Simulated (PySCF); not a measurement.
**Geometry relaxation of NF3**

- system: NF3 (nitrogen trifluoride)
- method: PBE0-D3(BJ)/def2-SVP geometry optimisation, gas phase (PySCF 2.14.0)

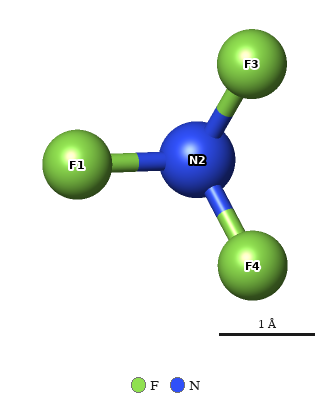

**Figure 1.** The starting structure (ball-and-stick view, seen on its broad side; atoms are numbered from 1 in the order of the input).

## The input
```
{"job": {"xc": "PBE0", "basis": "def2-SVP", "d3": "d3bj", "grid": 1, "kind": "geom"}, "charge": 0, "multiplicity": 1}
F      1.203455    -0.276217    -0.153851
N      0.003956     0.000891     0.421911
F     -0.351783     1.179834    -0.152357
F     -0.835160    -0.894963    -0.161412
```

The first line tells a small driver script what to run in PySCF; the rest is the geometry in Å.

Hardware: 1 CPU thread, shared host.

Launched with:
```bash
OMP_NUM_THREADS=1 python <driver script> task.json out
```

## Log
```
step   0  E = -353.46267411  max force = 0.008020
step   1  E = -353.46296134  max force = 0.003918
step   2  E = -353.46288112  max force = 0.006379
step   3  E = -353.46299517  max force = 0.001251
step   4  E = -353.46300161  max force = 0.000107
optimisation converged
```

## Trajectory as extended XYZ (Å, eV, eV/Å), 5 frames, from step=0 to step=4
```
4
Properties=species:S:1:pos:R:3:forces:R:3 step=0 energy=-9618.20927
F     1.2035   -0.2762   -0.1538   -0.4124   0.0947  -0.0554
N     0.0040    0.0009    0.4219    0.0030  -0.0074   0.1653
F    -0.3518    1.1798   -0.1524    0.1263  -0.3958  -0.0602
F    -0.8352   -0.8950   -0.1614    0.2831   0.3085  -0.0497
4
Properties=species:S:1:pos:R:3:forces:R:3 step=1 energy=-9618.21709
F     1.1539   -0.3895   -0.1616    0.0985  -0.0285   0.0632
N     0.0057    0.0023    0.4344    0.0006   0.0089  -0.2015
F    -0.2299    1.1935   -0.1600   -0.0245   0.0880   0.0694
F    -0.9091   -0.7968   -0.1587   -0.0745  -0.0684   0.0689
4
Properties=species:S:1:pos:R:3:forces:R:3 step=2 energy=-9618.21490
F     1.1639   -0.3891   -0.1586   -0.1431   0.0517  -0.1128
N     0.0063    0.0025    0.4219   -0.0004   0.0047   0.3280
F    -0.2356    1.2016   -0.1560    0.0256  -0.1501  -0.1089
F    -0.9140   -0.8056   -0.1530    0.1179   0.0937  -0.1063
4
Properties=species:S:1:pos:R:3:forces:R:3 step=3 energy=-9618.21801
F     1.1595   -0.3872   -0.1609   -0.0214   0.0118  -0.0251
N     0.0063    0.0026    0.4282   -0.0004   0.0039   0.0643
F    -0.2352    1.1969   -0.1582    0.0008  -0.0265  -0.0211
F    -0.9101   -0.8029   -0.1550    0.0210   0.0109  -0.0182
4
Properties=species:S:1:pos:R:3:forces:R:3 step=4 energy=-9618.21818
F     1.1595   -0.3833   -0.1626    0.0032   0.0036  -0.0037
N     0.0069    0.0029    0.4297    0.0007   0.0019   0.0017
F    -0.2389    1.1951   -0.1590   -0.0055  -0.0010  -0.0009
F    -0.9070   -0.8053   -0.1539    0.0016  -0.0045   0.0029
```

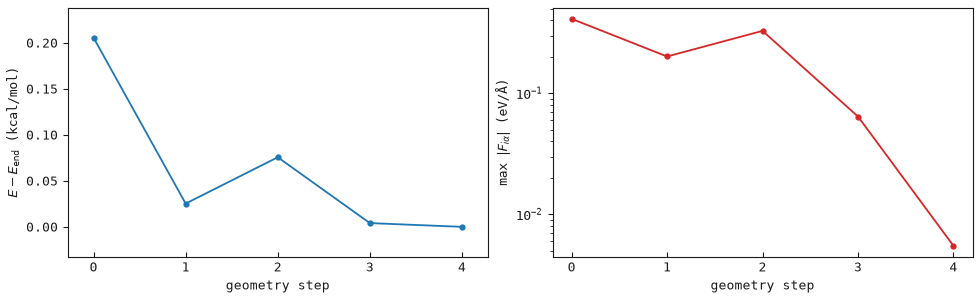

**Figure 2.** Progress of the relaxation, step by step (steps are counted from 0). Over 4 geometry steps the energy falls by 0.21 kcal/mol. The largest force component goes from 0.41 to 0.0055 eV/Å. The largest moves after the best rigid fit, 0.013 Å, are those of F1, F3 and F4. Largest moves by element: F 0.013 Å, N 0.008 Å. Among the contacts that change: F1–N2 1.359 → 1.352 Å. (Atoms are counted from 1 in the order of the input.)

## Key numbers

```json
{"quantity": "outcome", "value": "converged"}
{"quantity": "total energy", "value": "−353.463002 hartree"}
{"quantity": "dipole moment", "value": "0.06 D"}
{"quantity": "point group", "value": "C3v"}
{"quantity": "wall time", "value": "4 s"}
{"quantity": "peak memory", "value": "0.27 GiB"}
```

Hardware used: one thread of Arm Neoverse V1. The machine was shared with other jobs.
